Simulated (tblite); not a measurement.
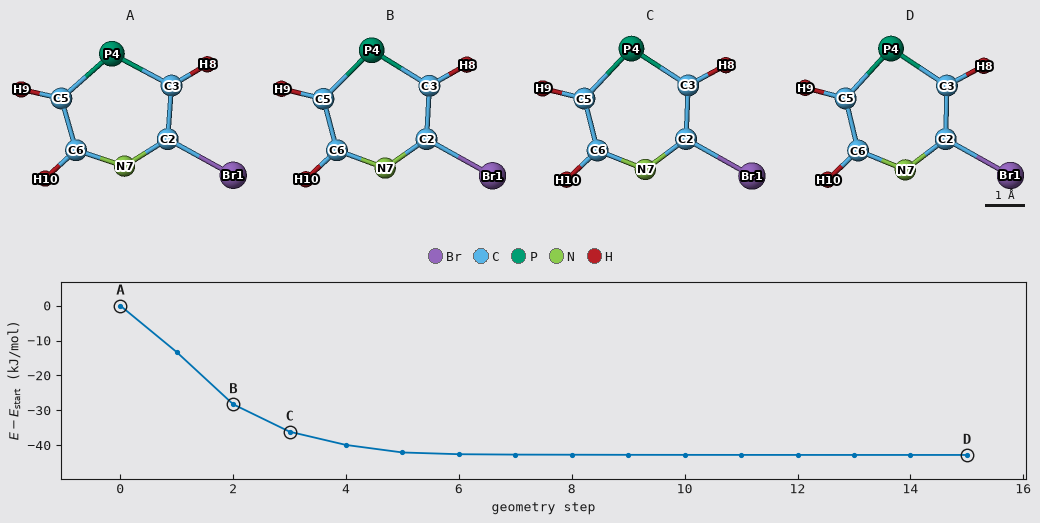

Frames of a relaxation of C$_{4}$H$_{3}$BrNP, marked on the history of the run. A ball-and-stick model, seen face on.

All numbers below come from tblite, GFN2-xTB geometry optimisation, gas phase. 

**Describe the path.**

The largest move after the best rigid fit is that of P4, 0.14 Å. Largest moves by element: P 0.14 Å, C 0.12 Å, H 0.11 Å, N 0.10 Å, Br 0.07 Å. Near-neighbour distances that change, for instance: C5–H9 1.065 → 1.081 Å, C3–P4 1.751 → 1.736 Å, Br1–C2 1.938 → 1.923 Å, C5–C6 1.386 → 1.380 Å. Bond angles that change, for instance: C3–P4–C5 110.6° → 99.0°, C2–N7–C6 130.0° → 120.6°, P4–C5–C6 115.4° → 123.9°. Over 15 geometry steps the energy falls by 42.8 kJ/mol. From step 0 to 2: P4 moves most (0.09 Å), energy −28.3 kJ/mol. From step 2 to 3: P4 moves most (0.04 Å), energy −7.86 kJ/mol. From step 3 to 15: H9 moves most (0.07 Å), energy −6.66 kJ/mol.

```csv
step,"E − E(0), kJ/mol"
0,0.00
1,-13.32
2,-28.26
3,-36.12
4,-39.92
5,-42.07
6,-42.57
7,-42.68
8,-42.72
9,-42.75
10,-42.76
11,-42.77
12,-42.77
13,-42.78
14,-42.78
15,-42.78
```
